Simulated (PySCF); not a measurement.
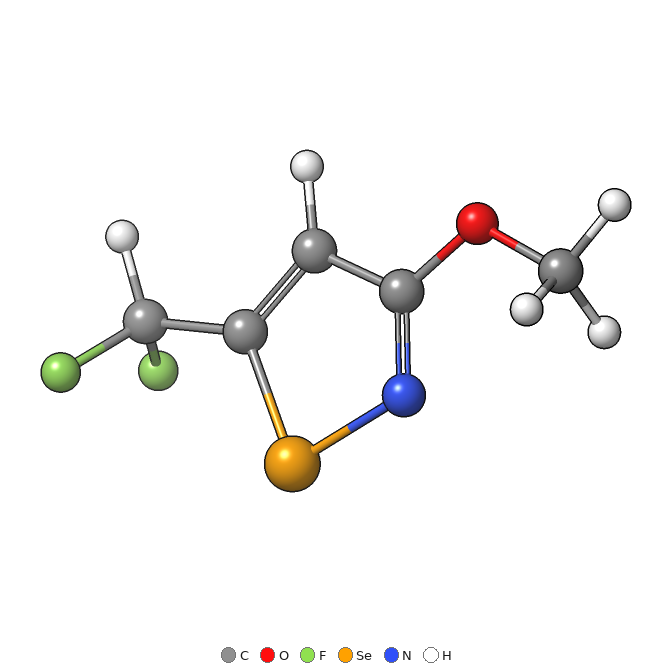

Rendered structure (ball-and-stick style).

Computed geometry: GFN2-xTB optimisation. No frequency run is at hand to confirm it as a minimum.

What is the molecular formula?

Answer. C5H5F2NOSe, 15 atoms: 5 carbon, 5 hydrogen, 2 fluorine, 1 nitrogen, 1 oxygen and 1 selenium.

How many bonds of each kind are drawn?

Answer. 5 C–H, 3 C–C, 2 C–O, 2 C–F, 1 C–Se, 1 N–Se, 1 C–N.

The parts below concern this one geometry. Atoms keep their numbers from picture to picture.

**NMR shielding**

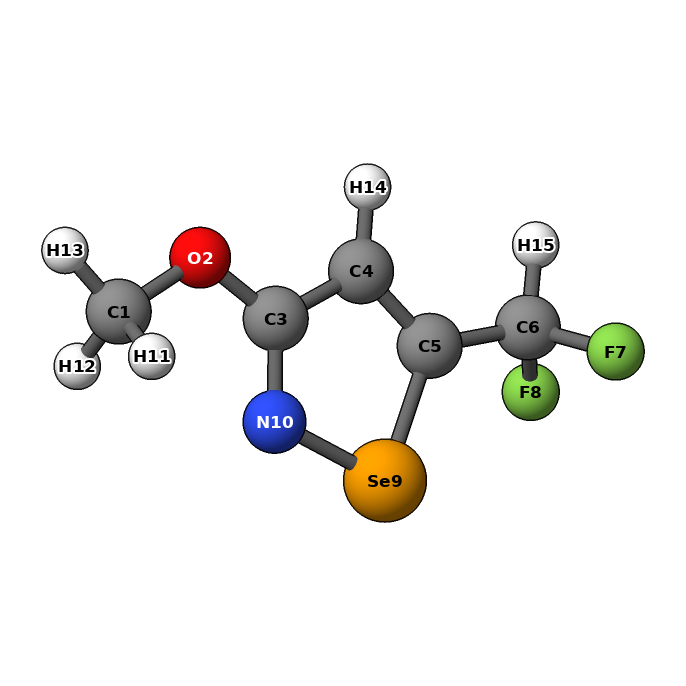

No frequency run is at hand to confirm it as a minimum. Method: GIAO PBE0/pcSseg-1 NMR shielding, non-relativistic, gas phase (PySCF 2.14.0). Principal shieldings σ11 ≤ σ22 ≤ σ33, span Ω = σ33 − σ11, skew κ = 3(σiso − σ22)/Ω.

Give the shielding tensors of the O atoms.

| atom | σ11 | σ22 | σ33 | σiso | Ω | κ |
| --- | --- | --- | --- | --- | --- | --- |
| O2 | 38.3 | 278.3 | 281.0 | 199.2 | 242.7 | −0.98 |

Shieldings and span in ppm.

**Ring current**

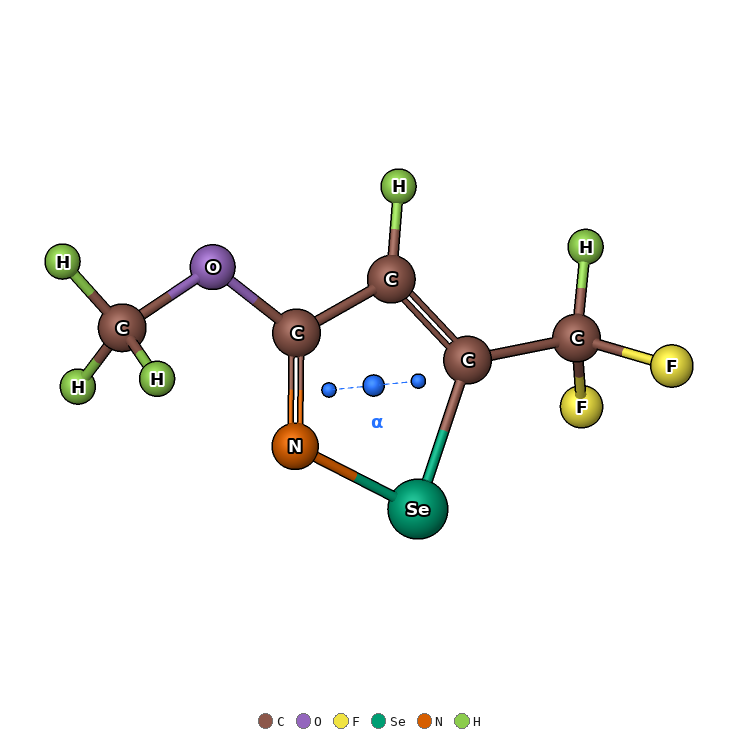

The small points mark where nucleus-independent chemical shifts (NICS) were computed: at the centre of each lettered ring and 1 Å above and below it. No frequency run is at hand to confirm it as a minimum. Properties computed with GIAO PBE0/pcSseg-1 NMR shielding, non-relativistic, gas phase (PySCF 2.14.0).

Give NICS(0), NICS(1) and the out-of-plane component NICS(1)zz for each ring (means of the two sides).

```tsv
ring	members	NICS(0)	NICS(1)	NICS(1)zz
α	C3NSe	−11.5	−9.7	−20.9
```

Values in ppm.

What do the values say about the ring currents?

Answer. Ring α: diatropic, as in an aromatic ring. NICS is one index among several.

**Charges**

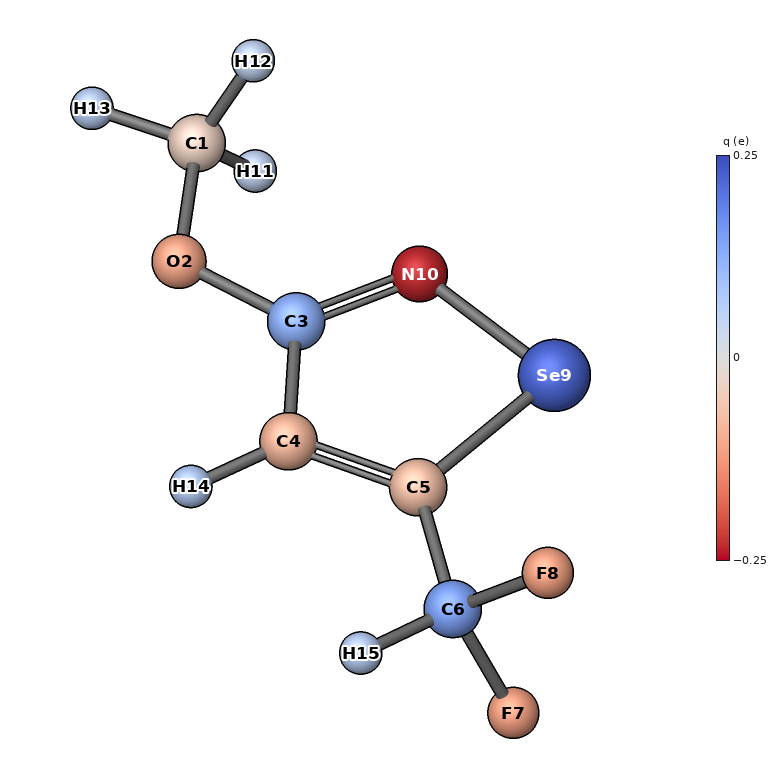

Atoms are coloured by their Hirshfeld charges. No frequency run is at hand to confirm it as a minimum. Method: PBE0/pcSseg-1, gas phase (PySCF 2.14.0).

Give the Hirshfeld charges atom by atom.

```tsv
atom	value (e)
C1	−0.04
O2	−0.11
C3	0.12
C4	−0.08
C5	−0.06
C6	0.14
F7	−0.11
F8	−0.11
Se9	0.22
N10	−0.23
H11	0.04
H12	0.04
H13	0.06
H14	0.06
H15	0.06
```

The geometry is semi-empirical. Around Se such bond lengths and angles can be off by a tenth of an ångström or more and by several degrees, and values that hang on the shape move with them.

The PBE0/pcSseg-1 NMR shielding run behind this (15 atoms in its input) took 38 s of wall time on one thread (processor not recorded).
